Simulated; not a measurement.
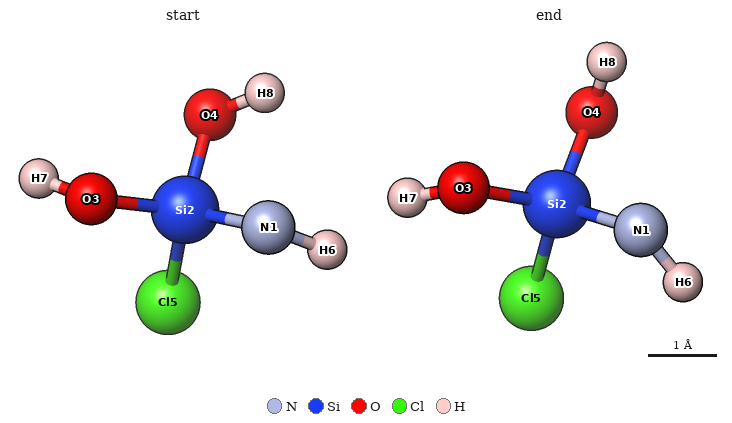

The structure of SiNH3O2Cl (multiplicity 2) (coarse preliminary run) before (left) and after (right) a relaxation, at one scale.

Style: ball-and-stick. Shown face on.

The start comes from a force field.

All numbers below come from UKS PBE-D4/def2-SVP. Settings: force threshold 0.03 eV/Å; at most 200 steps.

Q: Describe what moved and what it gained.

A: The energy falls by 0.491 eV in 10 geometry steps. The largest force component goes from 2.6 to 0.022 eV/Å. The largest move after the best rigid fit is that of H8, 0.59 Å. Largest moves by element: H 0.59 Å, O 0.31 Å, Si 0.13 Å, N 0.10 Å, Cl 0.09 Å. Near-neighbour distances that change, for instance: Si2–O4 1.601 → 1.670 Å, Si2–O3 1.604 → 1.662 Å, N1–Si2 1.690 → 1.747 Å, N1–H6 1.089 → 1.037 Å. Among the angles between lasting bonds that change: Si2–O4–H8 106.1° → 113.2°, Si2–N1–H6 106.7° → 113.4°, O3–Si2–O4 108.5° → 113.9°. Among other motions, groups turn about Si2–O4 by about 50°, Si2–O3 by about 30°, N1–Si2 by about 25°.

Time and hardware: the run behind this (8 atoms in its input) took 19 s on 4 threads of Arm Neoverse V1. Command: `dft run in.yaml --threads 4 --pin off --events-out ev --progress --plain --max-ram 10444MiB`. The host was shared, so the time is rough. The program was a development build.
